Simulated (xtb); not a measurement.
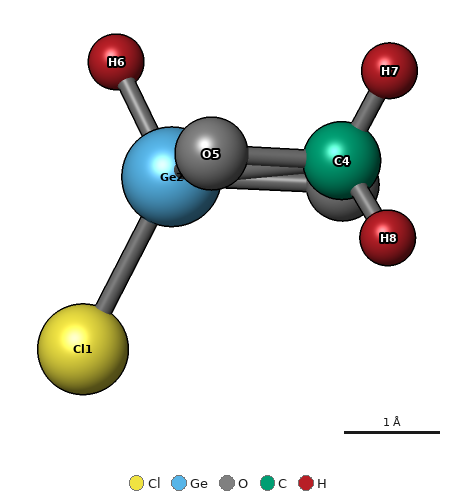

The structure as given in the input (ball-and-stick view, seen at a tilt; atoms are numbered from 1 in the order of the input). Sticks mark near contacts.

# Frequency calculation of CH$_{3}$ClGeO$_{2}$ (part 1 of 2)

CH$_{3}$ClGeO$_{2}$, computed with GFN2-xTB (xtb 6.7.1).

The geometry was optimised with GFN2-xTB.

**The input (mol.xyz)**
```
8

Cl    -1.701720     2.204277     0.407490
Ge    -0.163827     0.841591     0.738203
O      0.775823     0.413709    -0.737511
C      0.260008    -0.897135    -0.685047
O     -0.615089    -0.872632     0.419821
H      0.661523     1.074266     1.988880
H      1.063348    -1.623992    -0.527749
H     -0.280076    -1.140084    -1.604077
```

**File input.inp**
```
$symmetry
   desy=0.0001
$end
```

Machine: 1 thread of Intel Xeon @ 2.70GHz, 189 GiB of memory available, shared host.

Run as:
```bash
xtb -I input.inp --hess --gfn 2 --parallel 1 -- mol.xyz | tee out.txt
```

**The program's output**
```
* xtb version 6.7.1
   ID    Z sym.   atoms
    1   17 Cl     1
    2   32 Ge     2
    3    8 O      3, 5
    4    6 C      4
    5    1 H      6-8

           -------------------------------------------------
          |                Calculation Setup                |
           -------------------------------------------------

          program call               : xtb -I input.inp --hess --gfn 2 --parallel 1 -- mol.xyz
          coordinate file            : mol.xyz
          omp threads                :                     1

           -------------------------------------------------
          |                 G F N 2 - x T B                 |
           -------------------------------------------------

      * Hamiltonian:
        H0-scaling (s, p, d)           1.850000    2.230000    2.230000
        zeta-weighting                 0.500000
      * Dispersion:
        s8                             2.700000
        a1                             0.520000
        a2                             5.000000
        s9                             5.000000
      * Repulsion:
        kExp                           1.500000    1.000000
        rExp                           1.000000
      * Coulomb:
        alpha                          2.000000
        third order                    shell-resolved
        anisotropic                    true
        a3                             3.000000
        a5                             4.000000
        cn-shift                       1.200000
        cn-exp                         4.000000
        max-rad                        5.000000

          ...................................................
          :                      SETUP                      :
          :.................................................:
          :  # basis functions                  35          :
          :  # atomic orbitals                  33          :
          :  # shells                           15          :
          :  # electrons                        30          :
          :  max. iterations                   250          :
          :  Hamiltonian                  GFN2-xTB          :
          :  restarted?                      false          :
          :  GBSA solvation                  false          :
          :  PC potential                    false          :
          :  electronic temp.          300.0000000     K    :
          :  accuracy                    1.0000000          :
          :  -> integral cutoff          0.2500000E+02      :
          :  -> integral neglect         0.1000000E-07      :
          :  -> SCF convergence          0.1000000E-05 Eh   :
          :  -> wf. convergence          0.1000000E-03 e    :
          :  Broyden damping             0.4000000          :
          :  net charge                          0          :
          :  unpaired electrons                  0          :
          ...................................................

 iter      E             dE          RMSdq      gap      omega  full diag
   1    -18.1409242 -0.181409E+02  0.920E+00    4.62       0.0  T
   2    -18.0796988  0.612253E-01  0.906E+00    6.96       1.0  T
   3    -18.3989369 -0.319238E+00  0.384E+00    5.45       1.0  T
   4    -18.3982828  0.654108E-03  0.830E-01    5.47       1.0  T
   5    -18.4000040 -0.172122E-02  0.404E-01    5.35       1.0  T
   6    -18.4004290 -0.425002E-03  0.184E-01    5.38       1.0  T
   7    -18.4004626 -0.335385E-04  0.105E-01    5.38       1.0  T
   8    -18.4004886 -0.260622E-04  0.464E-02    5.38       1.0  T
   9    -18.4004946 -0.595480E-05  0.241E-02    5.37       1.5  T
  10    -18.4004946 -0.321366E-07  0.118E-02    5.37       3.0  T
  11    -18.4004954 -0.755676E-06  0.507E-03    5.37       7.0  T
  12    -18.4004954 -0.292324E-07  0.174E-03    5.37      20.4  T
  13    -18.4004954 -0.412820E-08  0.134E-03    5.37      26.4  T
  14    -18.4004954 -0.387197E-08  0.218E-04    5.37     161.9  T
  15    -18.4004954 -0.746141E-10  0.584E-05    5.37     605.3  T

   *** convergence criteria satisfied after 15 iterations ***

         #    Occupation            Energy/Eh            Energy/eV
      -------------------------------------------------------------
         1        2.0000           -1.0763736             -29.2896
       ...           ...                  ...                  ...
         9        2.0000           -0.4974282             -13.5357
        10        2.0000           -0.4936506             -13.4329
        11        2.0000           -0.4839737             -13.1696
        12        2.0000           -0.4769547             -12.9786
        13        2.0000           -0.4641937             -12.6314
        14        2.0000           -0.4566476             -12.4260
        15        2.0000           -0.4293064             -11.6820 (HOMO)
        16                         -0.2319166              -6.3108 (LUMO)
        17                         -0.1952520              -5.3131
        18                         -0.0745747              -2.0293
        19                         -0.0577016              -1.5701
        20                         -0.0115109              -0.3132
       ...                                ...                  ...
        33                          1.1083316              30.1592
      -------------------------------------------------------------
                  HL-Gap            0.1973898 Eh            5.3712 eV
             Fermi-level           -0.3306115 Eh           -8.9964 eV

 SCC (total)                   0 d,  0 h,  0 min,  0.013 sec
 SCC setup                      ...        0 min,  0.000 sec (  1.060%)
 Dispersion                     ...        0 min,  0.000 sec (  0.457%)
 classical contributions        ...        0 min,  0.000 sec (  0.167%)
 integral evaluation            ...        0 min,  0.002 sec ( 13.185%)
 iterations                     ...        0 min,  0.008 sec ( 60.072%)
 molecular gradient             ...        0 min,  0.003 sec ( 23.689%)
 printout                       ...        0 min,  0.000 sec (  1.234%)

         :::::::::::::::::::::::::::::::::::::::::::::::::::::
         ::                     SUMMARY                     ::
         :::::::::::::::::::::::::::::::::::::::::::::::::::::
         :: total energy             -18.338353324760 Eh    ::
         :: gradient norm              0.000114081832 Eh/a0 ::
         :: HOMO-LUMO gap              5.371249256086 eV    ::
         ::.................................................::
         :: SCC energy               -18.400493475924 Eh    ::
         :: -> isotropic ES            0.038853894345 Eh    ::
         :: -> anisotropic ES         -0.004747281804 Eh    ::
         :: -> anisotropic XC         -0.002960152092 Eh    ::
         :: -> dispersion             -0.005138777072 Eh    ::
         :: repulsion energy           0.062140151165 Eh    ::
         :: add. restraining           0.000000000000 Eh    ::
         :: total charge              -0.000000000000 e     ::
         :::::::::::::::::::::::::::::::::::::::::::::::::::::

           -------------------------------------------------
          |                Numerical Hessian                |
           -------------------------------------------------
step length          :   0.00500
SCC accuracy         :   0.30000
Hessian scale factor :   1.00000
frozen atoms in %    :   0.00000    0
RMS gradient         :   0.00011
estimated CPU  time      0.01 min

writing file <hessian>.

 projected vibrational frequencies (cm⁻¹)
eigval :       -0.00    -0.00    -0.00    -0.00    -0.00     0.00
eigval :      114.09   140.18   238.34   370.17   425.19   484.98
eigval :      524.06   610.23   753.47  1019.04  1046.97  1093.56
eigval :     1145.33  1288.43  1515.57  1816.18  2913.61  2945.29
           -------------------------------------------------
          |                Property Printout                |
           -------------------------------------------------

    * Orbital Energies and Occupations

         #    Occupation            Energy/Eh            Energy/eV
      -------------------------------------------------------------
         1        2.0000           -1.0763738             -29.2896
       ...           ...                  ...                  ...
         3        2.0000           -0.7008085             -19.0700
         4        2.0000           -0.6747835             -18.3618
         5        2.0000           -0.6188805             -16.8406
         6        2.0000           -0.5813564             -15.8195
         7        2.0000           -0.5774075             -15.7121
         8        2.0000           -0.5662944             -15.4097
         9        2.0000           -0.4974283             -13.5357
        10        2.0000           -0.4936508             -13.4329
        11        2.0000           -0.4839737             -13.1696
        12        2.0000           -0.4769548             -12.9786
        13        2.0000           -0.4641939             -12.6314
        14        2.0000           -0.4566477             -12.4260
        15        2.0000           -0.4293064             -11.6820 (HOMO)
        16                         -0.2319168              -6.3108 (LUMO)
        17                         -0.1952522              -5.3131
        18                         -0.0745748              -2.0293
        19                         -0.0577018              -1.5701
        20                         -0.0115113              -0.3132
        21                         -0.0109040              -0.2967
        22                         -0.0097966              -0.2666
        23                          0.0065710               0.1788
        24                          0.0485583               1.3213
        25                          0.0489416               1.3318
        26                          0.0900417               2.4502
       ...                                ...                  ...
        33                          1.1083314              30.1592
      -------------------------------------------------------------
                  HL-Gap            0.1973896 Eh            5.3712 eV
             Fermi-level           -0.3306116 Eh           -8.9964 eV

     #   Z          covCN         q      C6AA      α(0)
     1  17 Cl       0.818    -0.037   100.220    15.315
     2  32 Ge       3.995     0.396   163.382    22.936
     3   8 O        1.627    -0.376    20.400     6.096
     4   6 C        4.239     0.238    16.851     5.830
     5   8 O        1.627    -0.376    20.401     6.097
     6   1 H        0.934     0.085     1.927     2.170
     7   1 H        0.924     0.033     2.544     2.495
     8   1 H        0.924     0.036     2.499     2.472
```
